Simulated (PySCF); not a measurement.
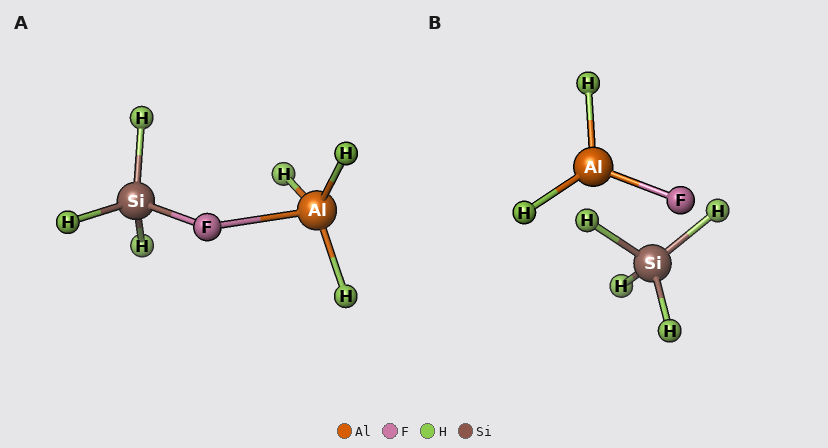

2 stationary structures of one formula. Geometries: PBE0-D4/def2-TZVP. Electronic energies: ωB97M-V/def2-TZVPP (PySCF 2.14.0), without zero-point energy. No frequency run is at hand to confirm each as a minimum. Each is one conformer, not always the lowest.

> Which is lowest in energy, and by how much?

B is lowest; A lies 40.0 kJ/mol above it.

Give E(B) − E(A) in kJ/mol at these levels too: ωB97M-V/def2-TZVPP; B3LYP-D4/def2-TZVPP; r2SCAN-D4/def2-TZVPP; PBE-D4/def2-SVP; PBE-D4/def2-TZVPP; RHF-CCSD(T) (frozen core)/def2-SVP; CCSD(T)/CBS (MP2 limit from def2-TZVPP and def2-QZVPP plus CCSD(T) − MP2); RHF-CCSD(T) (frozen core)/def2-TZVPP.

```tsv
level	E(B) − E(A) (kJ/mol)
ωB97M-V/def2-TZVPP	−40.0
B3LYP-D4/def2-TZVPP	−44.7
r2SCAN-D4/def2-TZVPP	−45.7
PBE-D4/def2-SVP	−46.8
PBE-D4/def2-TZVPP	−50.1
RHF-CCSD(T) (frozen core)/def2-SVP	−40.9
CCSD(T)/CBS (MP2 limit from def2-TZVPP and def2-QZVPP plus CCSD(T) − MP2)	−42.5
RHF-CCSD(T) (frozen core)/def2-TZVPP	−42.0
```

Run times: 14 of the runs behind this (PySCF; inputs of 9 atoms) took 3.6 s to 4.7 min of wall time each (median 9.8 s), on 4 threads of Arm Neoverse V1. Of these: PBE-D4/def2-SVP (2 runs), 3.6 to 3.7 s each; CCSD(T)/def2-TZVPP (2 runs), 4.4 to 4.7 min each. Each time covers all that its run computed. The hosts were shared, so the times are rough.
